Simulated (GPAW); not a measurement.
# Work function of a 9-layer slab of Au(110) at several levels

Wanted: work functions and dipole of a 9-layer slab of Au(110), with the cost of each level.

Main program and level: GPAW 26.7.0; GPAW, PAW setups; slab in vacuum, relaxation, in the first sound run; inputs show where later runs differ.

## (1) Set-up

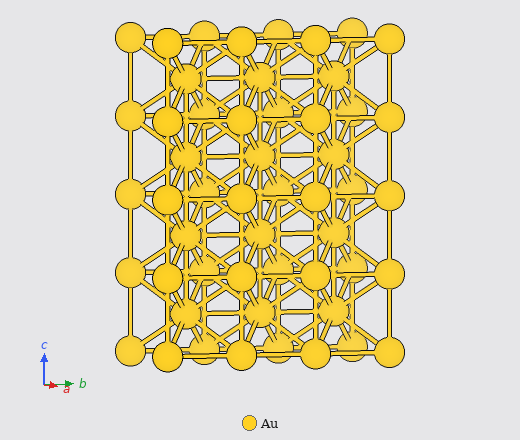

The cell as given, from the side, with the c axis up (gold yellow). 1×3×1 cells are drawn. Some periodic images of atoms are drawn too.

The cell holds 9 atoms: 9 Au. Cell: a = 4.080 Å, b = 2.885 Å, c = 25.540 Å, α = 90.0°, β = 90.0°, γ = 90.0°. Vacuum lies along c.

## (2) Relaxing the atoms

Forces are removed first; all later runs use this geometry. The lowest 4 atoms are held at bulk positions and keep their forces.

run.py reads:

```python
import json
import numpy as np
from ase import Atoms
from ase.constraints import FixAtoms
from ase.optimize import BFGS
from gpaw import GPAW, PW

slab = Atoms(
    ['Au', 'Au', 'Au', 'Au', 'Au', 'Au', 'Au', 'Au', 'Au'],
    positions=[
        [0.00000, 0.00000, 7.00000],
        [2.04000, 1.44250, 8.44250],
        [0.00000, 0.00000, 9.88500],
        [2.04000, 1.44250, 11.32749],
        [0.00000, 0.00000, 12.76999],
        [2.04000, 1.44250, 14.21249],
        [0.00000, 0.00000, 15.65499],
        [2.04000, 1.44250, 17.09748],
        [0.00000, 0.00000, 18.53998]],
    cell=[[4.08, 0.0, 0.0], [0.0, 2.885, 0.0], [0.0, 0.0, 25.53998]],
    pbc=[True, True, False])

slab.calc = GPAW(mode=PW(400), xc='PBE', kpts={'size': (8, 11, 1), 'gamma': True},
                 occupations={'name': 'fermi-dirac', 'width': 0.1}, nbands='160%',
                 convergence={'density': 1e-05}, maxiter=200,
                 poissonsolver={'dipolelayer': 'xy'},
                 symmetry={'tolerance': 1e-3, 'extra_ids': [1, 1, 1, 1, 0, 0, 0, 0, 0]}, txt='slab.txt')
result = {}
slab.set_constraint(FixAtoms([0, 1, 2, 3]))
path = []
opt = BFGS(slab, maxstep=0.2)
opt.attach(lambda: path.append((slab.get_potential_energy(), slab.positions.tolist(), slab.get_forces().tolist())))
result['relaxed'] = bool(opt.run(fmax=0.03, steps=40))
result['path'] = path
energy = slab.get_potential_energy()
fermi = slab.calc.get_fermi_level()
v = slab.calc.get_electrostatic_potential().mean((0, 1)) - fermi
n = slab.calc.get_pseudo_density().mean((0, 1))
L = slab.cell[2, 2]
z = np.arange(len(v)) * L / len(v)
low, high = slab.positions[:, 2].min(), slab.positions[:, 2].max()
below, above = np.interp([low - 4.8, high + 4.8], z, v)
slopes = [np.interp(x, z, np.gradient(v, z)) for x in (low - 4.8, high + 4.8)]
eps = np.array([[slab.calc.get_eigenvalues(k, s) for k in range(len(slab.calc.get_ibz_k_points()))]
                for s in range(slab.calc.get_number_of_spins())]) - fermi
top, bottom = eps[eps < 0].max(), eps[eps > 0].min()
dipole = slab.get_dipole_moment()[2]
print(f'energy {energy:.4f} eV, Fermi level {fermi:.4f} eV, dipole {dipole:.5f} e A')
print(f'potential 4.8 A off the faces, from the Fermi level: lower {below:.4f} eV, upper {above:.4f} eV')
print(f'slope of the potential there: lower {slopes[0]:.5f}, upper {slopes[1]:.5f} eV/A')
print(f'nearest levels on the mesh: {top:.4f} and {bottom:.4f} eV')
print('magnetic moment', round(slab.get_magnetic_moment(), 3))
result.update(energy=energy, fermi=fermi, dipole=dipole, below=below, above=above, slopes=slopes, edges=[top, bottom],
              z=z.tolist(), v=v.tolist(), n=n.tolist(), positions=slab.positions.tolist(),
              forces=slab.get_forces(apply_constraint=False).tolist(), moments=slab.get_magnetic_moments().tolist())
json.dump(result, open('result.json', 'w'))
```

Command:

```sh
$ OMP_NUM_THREADS=1 OPENBLAS_NUM_THREADS=1 python run.py
```

The log of the run:

```text
Step          Energy          fmax
BFGS:    0      -26.628934        0.698355
BFGS:    1      -26.636018        0.642261
BFGS:    2      -26.686104        0.265459
BFGS:    3      -26.691817        0.285093
BFGS:    4      -26.701834        0.310157
BFGS:    5      -26.716851        0.308595
BFGS:    6      -26.738612        0.347683
BFGS:    7      -26.762765        0.314101
BFGS:    8      -26.775447        0.302728
BFGS:    9      -26.779001        0.260141
BFGS:   10      -26.781238        0.199829
BFGS:   11      -26.783856        0.097046
BFGS:   12      -26.785272        0.054049
BFGS:   13      -26.785710        0.019044
energy -26.7387 eV, Fermi level 2.5593 eV, dipole -0.00193 e A
potential 4.8 A off the faces, from the Fermi level: lower 4.9475 eV, upper 4.9728 eV
slope of the potential there: lower -0.00024, upper 0.00023 eV/A
nearest levels on the mesh: -0.0398 and 0.0126 eV
magnetic moment 0.0
```

Run time: 88 min. Hardware: 1 thread of Arm Neoverse V1, shared host; peak memory 0.46 GiB.

The steps of the relaxation:

```tsv
step	energy less that of the first step (eV)	largest force (eV/Å)
1	0.0000	0.6984
2	-0.0070	0.6423
3	-0.0560	0.2655
4	-0.0614	0.2851
5	-0.0708	0.3102
6	-0.0847	0.3086
7	-0.1050	0.3477
8	-0.1276	0.3141
9	-0.1395	0.3027
10	-0.1431	0.2601
11	-0.1455	0.1998
12	-0.1483	0.0970
13	-0.1498	0.0540
14	-0.1500	0.0190
```

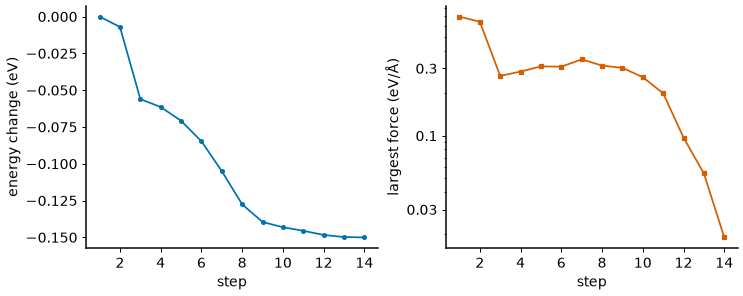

Energy and largest force along the relaxation.

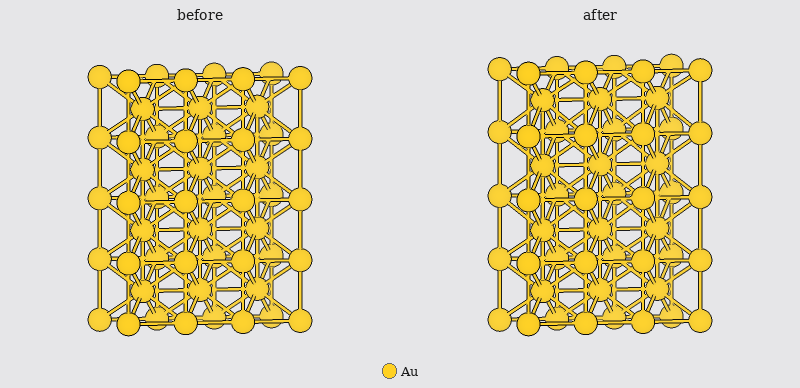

Before and after, at one scale.

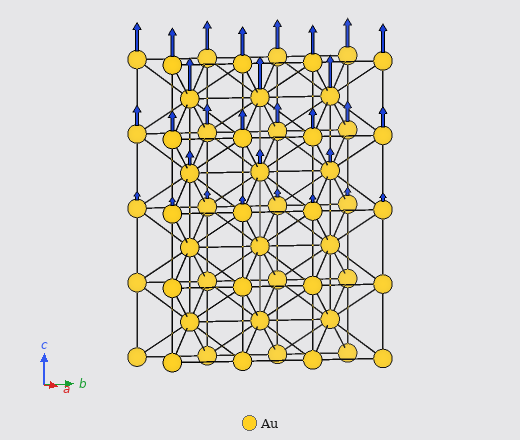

Displacements in the relaxation, exaggerated; the longest in the cell stands for 0.42 Å. 1×3×1 cells are drawn. Some periodic images of atoms are drawn too.

The atoms that moved most (Å):

```tsv
atom	dx	dy	dz	length
Au8	0.000	0.000	0.419	0.419
Au9	0.000	0.000	0.371	0.371
Au7	0.000	0.000	0.269	0.269
Au6	0.000	0.000	0.196	0.196
Au5	0.000	0.000	0.119	0.119
```

Final coordinates:

```xyz
9
Lattice="4.0800 0.0000 0.0000 0.0000 2.8850 0.0000 0.0000 0.0000 25.5400" Properties=species:S:1:pos:R:3
Au    0.0000    0.0000    7.0000
Au    2.0400    1.4425    8.4425
Au    0.0000    0.0000    9.8850
Au    2.0400    1.4425   11.3275
Au    0.0000    0.0000   12.8888
Au    2.0400    1.4425   14.4087
Au    0.0000    0.0000   15.9239
Au    2.0400    1.4425   17.5163
Au    0.0000    0.0000   18.9114
```

Numbers from this step:

* dipole along the normal: -0.001928 e·Å
* levels nearest the Fermi level on the mesh: -0.03976, 0.01260 eV from the Fermi level
* upper work function: 4.973 eV
* lower work function: 4.947 eV

The electrostatic potential energy of an electron (without an applied field's), less the Fermi level, planar mean oscillates, so the rows of the table below give means over windows of 1.49 Å about each position, cut where the curve ends. Its maxima inside the range that stand out by 2 % of the span (Å: eV): 7.7: -6.05, 9.2: -6.35, 10.6: -6.36, 12.1: -4.62, 13.6: -5.14, 15.2: -5.23, 16.7: -4.13, 18.2: -6.61. Its minima: 7.0: -12.8, 8.4: -13.5, 9.9: -13.7, 11.3: -13.4, 12.9: -13.3, 14.4: -13.3, 16.0: -13.1, 17.6: -13.3, 18.8: -12.7.

Electrostatic potential energy of an electron (without an applied field's), less the Fermi level, planar mean against z; means over each step:

```tsv
z (Å)	electrostatic potential energy of an electron (without an applied field's), less the Fermi level, planar mean (eV)
0.74	4.95
2.23	4.95
3.72	4.94
5.21	4.43
6.70	-6.61
8.19	-9.68
9.68	-9.87
11.17	-9.59
12.66	-8.98
14.15	-9.18
15.64	-9.09
17.13	-8.66
18.62	-9.36
20.11	2.31
21.60	4.93
23.09	4.97
24.58	4.97
```

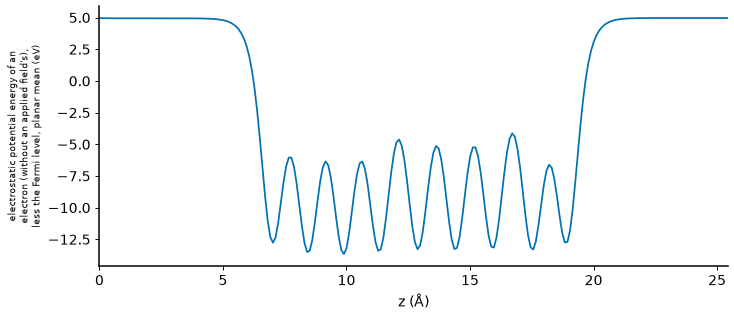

Electrostatic potential energy of an electron (without an applied field's), less the Fermi level, planar mean, plotted against z.

The pseudo valence density, planar mean oscillates, so the rows of the table below give means over windows of 1.49 Å about each position, cut where the curve ends. Its maxima inside the range that stand out by 2 % of the span (Å: e/Å³): 7.0: 0.818, 8.5: 0.837, 9.8: 0.829, 11.3: 0.837, 13.0: 0.813, 14.5: 0.827, 16.0: 0.828, 17.5: 0.828, 18.9: 0.815. Its minima: 7.7: 0.492, 9.2: 0.487, 10.6: 0.488, 12.1: 0.428, 13.6: 0.448, 15.1: 0.452, 16.8: 0.419, 18.3: 0.522.

The pseudo valence density, planar mean by z; means over each step:

```tsv
z (Å)	pseudo valence density, planar mean (e/Å³)
2.23	6.6e-6
3.72	3.6e-4
5.21	0.0246
6.70	0.509
8.19	0.644
9.68	0.644
11.17	0.631
12.66	0.608
14.15	0.617
15.64	0.613
17.13	0.600
18.62	0.632
20.11	0.120
21.60	0.00176
23.09	3.0e-5
```

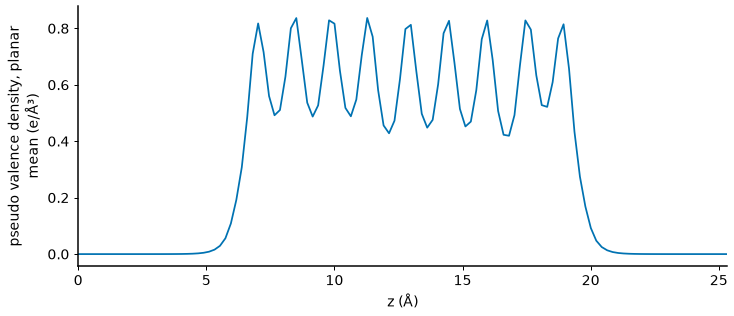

Pseudo valence density, planar mean against z.

The relaxation lowered the energy of the cell by 0.150 eV (energies extrapolated to zero smearing; the optimiser's log prints free energies). The largest force left on a free atom is 0.019 eV/Å.

## (3) Plane waves, PBE

With the geometry fixed, the planar mean of the potential gives the vacuum level on each side.

This step: GPAW, PAW setups; slab in vacuum (GPAW 26.7.0).

Edit run.py of step 2 so:

```diff
@@ -3,4 +3,2 @@
 from ase import Atoms
-from ase.constraints import FixAtoms
-from ase.optimize import BFGS
 from gpaw import GPAW, PW
@@ -14,7 +12,7 @@
         [2.04000, 1.44250, 11.32749],
-        [0.00000, 0.00000, 12.76999],
-        [2.04000, 1.44250, 14.21249],
-        [0.00000, 0.00000, 15.65499],
-        [2.04000, 1.44250, 17.09748],
-        [0.00000, 0.00000, 18.53998]],
+        [0.00000, 0.00000, 12.88880],
+        [2.04000, 1.44250, 14.40867],
+        [0.00000, -0.00000, 15.92390],
+        [2.04000, 1.44250, 17.51630],
+        [0.00000, 0.00000, 18.91137]],
     cell=[[4.08, 0.0, 0.0], [0.0, 2.885, 0.0], [0.0, 0.0, 25.53998]],
@@ -26,10 +24,4 @@
                  poissonsolver={'dipolelayer': 'xy'},
-                 symmetry={'tolerance': 1e-3, 'extra_ids': [1, 1, 1, 1, 0, 0, 0, 0, 0]}, txt='slab.txt')
+                 symmetry={'tolerance': 1e-3}, txt='slab.txt')
 result = {}
-slab.set_constraint(FixAtoms([0, 1, 2, 3]))
-path = []
-opt = BFGS(slab, maxstep=0.2)
-opt.attach(lambda: path.append((slab.get_potential_energy(), slab.positions.tolist(), slab.get_forces().tolist())))
-result['relaxed'] = bool(opt.run(fmax=0.03, steps=40))
-result['path'] = path
 energy = slab.get_potential_energy()
```

The log of the run:

```text
energy -26.7387 eV, Fermi level 2.5592 eV, dipole -0.00223 e A
potential 4.8 A off the faces, from the Fermi level: lower 4.9479 eV, upper 4.9726 eV
slope of the potential there: lower -0.00029, upper 0.00023 eV/A
nearest levels on the mesh: -0.0398 and 0.0126 eV
magnetic moment 0.0
```

It took 12 min on 1 thread; peak memory 0.45 GiB.

Numbers from this step:

```yaml
dipole_along_the_normal: -0.002232 e·Å
levels_nearest_the_fermi_level_on_the_mesh: -0.03975, 0.01260 eV from the Fermi level
lower_work_function: 4.948 eV
```

The electrostatic potential energy of an electron (without an applied field's), less the Fermi level, planar mean oscillates, so the rows of the table below give means over windows of 1.49 Å about each position, cut where the curve ends. Its maxima inside the range that stand out by 2 % of the span (Å: eV): 7.7: -6.05, 9.2: -6.35, 10.6: -6.36, 12.1: -4.62, 13.6: -5.14, 15.2: -5.23, 16.7: -4.13, 18.2: -6.61. Its minima: 7.0: -12.8, 8.4: -13.5, 9.9: -13.7, 11.3: -13.4, 12.9: -13.3, 14.4: -13.3, 16.0: -13.1, 17.6: -13.3, 18.8: -12.7.

The electrostatic potential energy of an electron (without an applied field's), less the Fermi level, planar mean by z; means over each step:

(Unchanged from step 2.)

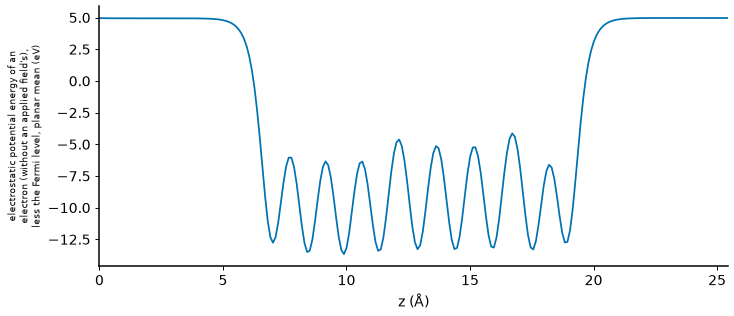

Electrostatic potential energy of an electron (without an applied field's), less the Fermi level, planar mean against z.

The pseudo valence density, planar mean oscillates, so the rows of the table below give means over windows of 1.49 Å about each position, cut where the curve ends. Its maxima inside the range that stand out by 2 % of the span (Å: e/Å³): 7.0: 0.818, 8.5: 0.837, 9.8: 0.829, 11.3: 0.837, 13.0: 0.813, 14.5: 0.827, 16.0: 0.828, 17.5: 0.828, 18.9: 0.815. Its minima: 7.7: 0.492, 9.2: 0.487, 10.6: 0.488, 12.1: 0.428, 13.6: 0.448, 15.1: 0.452, 16.8: 0.419, 18.3: 0.522.

The pseudo valence density, planar mean by z; means over each step:

```tsv
z (Å)	pseudo valence density, planar mean (e/Å³)
2.23	6.6e-6
3.72	3.6e-4
5.21	0.0246
6.70	0.509
8.19	0.644
9.68	0.644
11.17	0.631
12.66	0.608
14.15	0.617
15.64	0.613
17.13	0.600
18.62	0.632
20.11	0.120
21.60	0.00176
23.09	3.0e-5
```

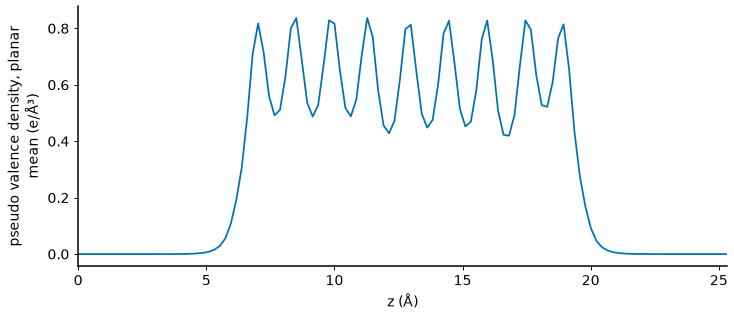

Pseudo valence density, planar mean against z.

Force by atom:

```tsv
atom	x (eV/Å)	y (eV/Å)	z (eV/Å)	size
Au1	0.000	0.000	-0.160	0.160
Au2	0.000	0.000	-0.699	0.699
Au3	0.000	0.000	0.272	0.272
Au4	0.000	0.000	0.572	0.572
Au5	0.000	0.000	-0.002	0.002
Au6	0.000	0.000	0.007	0.007
Au7	0.000	0.000	0.005	0.005
Au8	0.000	0.000	0.017	0.017
Au9	0.000	0.000	-0.013	0.013
```

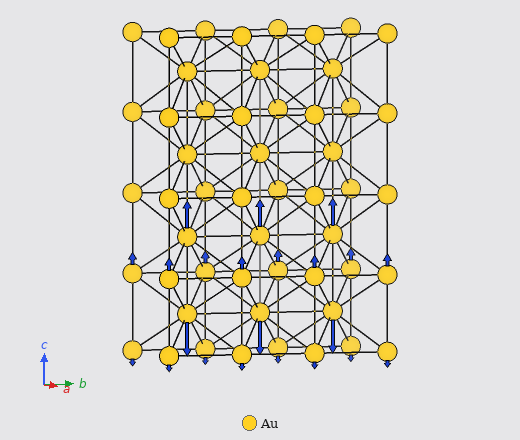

Force as arrows, the longest 0.699 eV/Å. 1×3×1 cells are drawn. Some periodic images of atoms are drawn too.

The potential is flat to 2.9e-4 eV/Å where it is read, so the vacuum is wide enough.

## (4) Self-consistent run: xc = "RPBE"

The same geometry under RPBE, to see how far the functional moves the levels against the vacuum.

Edit run.py of step 3 so:

```diff
@@ -20,3 +20,3 @@
 
-slab.calc = GPAW(mode=PW(400), xc='PBE', kpts={'size': (8, 11, 1), 'gamma': True},
+slab.calc = GPAW(mode=PW(400), xc='RPBE', kpts={'size': (8, 11, 1), 'gamma': True},
                  occupations={'name': 'fermi-dirac', 'width': 0.1}, nbands='160%',
```

The log of the run:

```text
energy -21.7974 eV, Fermi level 2.7048 eV, dipole -0.00220 e A
potential 4.8 A off the faces, from the Fermi level: lower 4.7693 eV, upper 4.7933 eV
slope of the potential there: lower -0.00025, upper 0.00029 eV/A
nearest levels on the mesh: -0.0434 and 0.0074 eV
magnetic moment 0.0
```

Wall time 13 min (1 thread); peak memory 0.45 GiB.

This step gave:

```
dipole along the normal                    : -0.002196 e·Å
levels nearest the Fermi level on the mesh : -0.04340, 0.007401 eV from the Fermi level
upper work function                        : 4.793 eV
lower work function                        : 4.769 eV
```

The electrostatic potential energy of an electron (without an applied field's), less the Fermi level, planar mean oscillates, so the rows of the table below give means over windows of 1.49 Å about each position, cut where the curve ends. Its maxima inside the range that stand out by 2 % of the span (Å: eV): 7.7: -6.17, 9.2: -6.46, 10.6: -6.48, 12.1: -4.74, 13.6: -5.26, 15.2: -5.35, 16.7: -4.26, 18.2: -6.73. Its minima: 7.0: -12.9, 8.4: -13.6, 9.9: -13.8, 11.3: -13.5, 12.9: -13.4, 14.4: -13.4, 16.0: -13.3, 17.6: -13.4, 18.8: -12.9.

Electrostatic potential energy of an electron (without an applied field's), less the Fermi level, planar mean against z; means over each step:

```tsv
z (Å)	electrostatic potential energy of an electron (without an applied field's), less the Fermi level, planar mean (eV)
0.74	4.77
2.23	4.77
3.72	4.76
5.21	4.24
6.70	-6.74
8.19	-9.79
9.68	-9.98
11.17	-9.70
12.66	-9.09
14.15	-9.29
15.64	-9.20
17.13	-8.78
18.62	-9.48
20.11	2.13
21.60	4.75
23.09	4.79
24.58	4.79
```

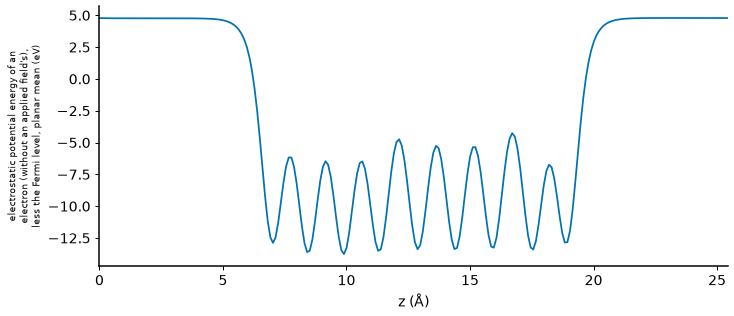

Electrostatic potential energy of an electron (without an applied field's), less the Fermi level, planar mean against z.

The pseudo valence density, planar mean oscillates, so the rows of the table below give means over windows of 1.49 Å about each position, cut where the curve ends. Its maxima inside the range that stand out by 2 % of the span (Å: e/Å³): 7.0: 0.819, 8.5: 0.837, 9.8: 0.830, 11.3: 0.838, 13.0: 0.814, 14.5: 0.828, 16.0: 0.829, 17.5: 0.829, 18.9: 0.816. Its minima: 7.7: 0.492, 9.2: 0.487, 10.6: 0.488, 12.1: 0.427, 13.6: 0.447, 15.1: 0.452, 16.8: 0.419, 18.3: 0.521.

The pseudo valence density, planar mean by z; means over each step:

```tsv
z (Å)	pseudo valence density, planar mean (e/Å³)
2.23	7.7e-6
3.72	3.8e-4
5.21	0.0244
6.70	0.509
8.19	0.644
9.68	0.644
11.17	0.631
12.66	0.608
14.15	0.617
15.64	0.613
17.13	0.600
18.62	0.633
20.11	0.119
21.60	0.00178
23.09	3.5e-5
```

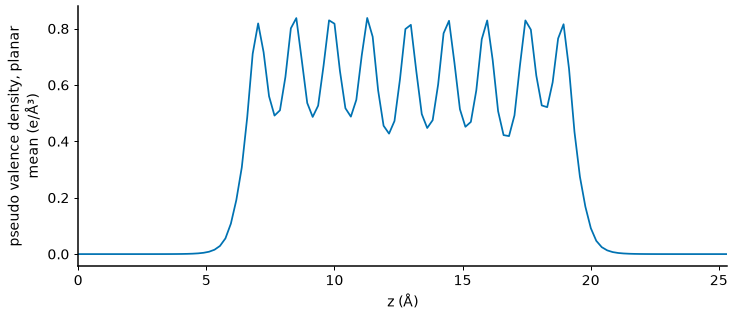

Pseudo valence density, planar mean, plotted against z.

Force by atom:

```tsv
atom	x (eV/Å)	y (eV/Å)	z (eV/Å)	size
Au1	0.000	0.000	-0.409	0.409
Au2	0.000	0.000	-0.734	0.734
Au3	0.000	0.000	0.279	0.279
Au4	0.000	0.000	0.591	0.591
Au5	0.000	0.000	-0.004	0.004
Au6	0.000	0.000	0.006	0.006
Au7	0.000	0.000	0.005	0.005
Au8	0.000	0.000	0.032	0.032
Au9	0.000	0.000	0.230	0.230
```

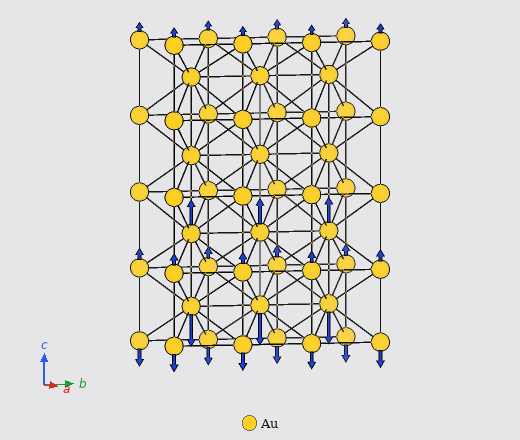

Force as arrows, the longest 0.734 eV/Å. 1×3×1 cells are drawn. Some periodic images of atoms are drawn too.

The upper face's work function is 4.793 eV, against 4.973 eV in the first plane-wave PBE run at this geometry.

[end of part 1 of 2]

[Logs are printed without paths, hosts, clocks, repeated set-up lines and the standing remarks that a program may print on its own settings, such as how far it seeks lower states.]

[Hosts, paths, dates, database ids (printed as entryN), source tags and the programs' standing remarks are cut or masked in the printed files.]
